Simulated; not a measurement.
# Al2O3 (slab): what the fields show

```
CELL_PARAMETERS angstrom
4.75900 0.00000 0.00000
-2.37950 4.12141 0.00000
0.00000 0.00000 28.50081
ATOMIC_POSITIONS crystal
Al 0.00000 0.00000 0.34961
Al 0.66667 0.33333 0.50903
Al 0.66667 0.33333 0.41630
Al 0.33333 0.66667 0.56817
Al 0.00000 0.00000 0.49097
Al 0.00000 0.00000 0.58370
Al 0.66667 0.33333 0.65039
Al 0.66667 0.33333 0.30586
Al 0.33333 0.66667 0.34029
Al 0.33333 0.66667 0.43183
O 0.30621 0.98323 0.30941
O 0.01677 0.32299 0.30941
O 0.67701 0.69379 0.30941
O 0.97358 0.33477 0.46194
O 0.66523 0.63881 0.46194
O 0.36119 0.02642 0.46194
O 0.64501 0.66750 0.61486
O 0.33250 0.97751 0.61486
O 0.02249 0.35499 0.61486
O 0.69308 0.99856 0.53806
O 0.00144 0.69452 0.53806
O 0.30548 0.30692 0.53806
O 0.02166 0.66584 0.38514
O 0.33416 0.35582 0.38514
O 0.64418 0.97834 0.38514
Al 0.00000 0.00000 0.69414
Al 0.33333 0.66667 0.65971
O 0.36045 0.35011 0.69059
O 0.64989 0.01035 0.69059
O 0.98965 0.63955 0.69059
```

PAW files of the earlier set (soft_1).

Method: DFT PBEsol, scalar-relativistic, plane waves, PAW.

In a PAW calculation such maps are meaningful between the atoms, not at the nuclei.

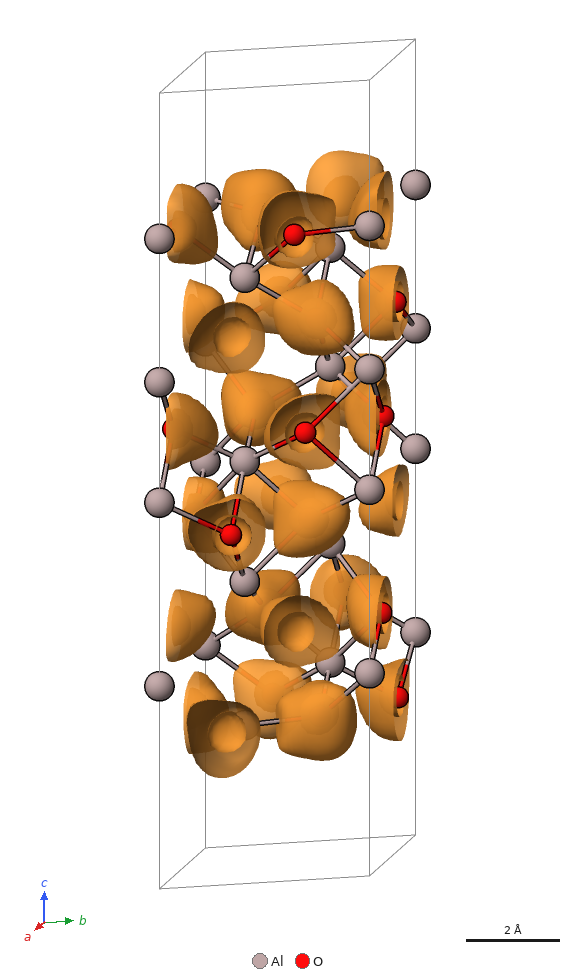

Figure 1. Isosurface of the ELF at 0.75 (orange), seen slightly off an axis. Only the valence region is drawn (cores and ρ < 0.01 e/Å³ removed). Sticks mark near contacts.

Where are the electrons localised?

Answer. The ELF exceeds this value in 18 regions on O in which the atom's valence shell and bonds are merged, counted in one cell of 30 atoms. Counts are for one cell; the picture repeats the cell along the surface. Profiles from the grid: Al–O (1.69 Å): the ELF peaks at about 0.85 in the valence shell of O, 0.8 Å from its nucleus, and is about 0.85 at the midpoint. Al–O (1.80 Å): the ELF peaks at about 0.85 in the valence shell of O, 0.7 Å from its nucleus, and is about 0.80 at the midpoint.

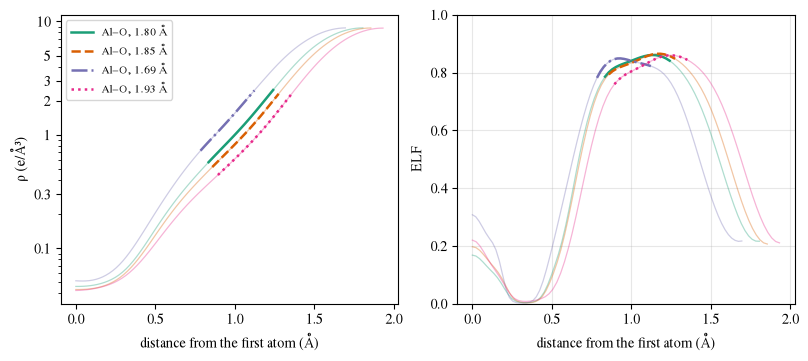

Figure 2. Valence electron density and ELF along straight lines between neighbouring atoms. Thin, pale parts lie inside the atomic spheres.

What can be read from the curves?

Answer. Al–O (1.80 Å): ρ is about 0.72 e/Å³ halfway; the ELF peaks at about 0.85 in the valence shell of O, 0.7 Å from its nucleus, and is about 0.80 at the midpoint.
Al–O (1.85 Å): ρ is about 0.65 e/Å³ halfway; the ELF peaks at about 0.85 in the valence shell of O, 0.7 Å from its nucleus, and is about 0.80 at the midpoint.
Al–O (1.69 Å): ρ is about 0.91 e/Å³ halfway; the ELF peaks at about 0.85 in the valence shell of O, 0.8 Å from its nucleus, and is about 0.85 at the midpoint.
Al–O (1.93 Å): ρ at the midpoint is about 0.55 e/Å³; the ELF peaks at about 0.85 in the valence shell of O, 0.7 Å from its nucleus, and is about 0.80 at the midpoint.

Metal or insulator at this level of theory?

Answer. It is gapped, with a Kohn–Sham gap of 4.9 eV on the k-point mesh (the band edges may lie off the mesh, which would make the gap smaller).

Cost: the PBEsol relaxation behind this (30 atoms in its input) took 24 s on 8 threads of AMD EPYC 9R45 (Zen 5), with a peak memory of 2.4 GiB. Launch command: `dft run input.yaml --threads 8 --pin off --max-ram 24576MiB --backend cpu --events-out ev --progress --plain --runs-dir out`. The host was shared with other jobs. The program was a development build.
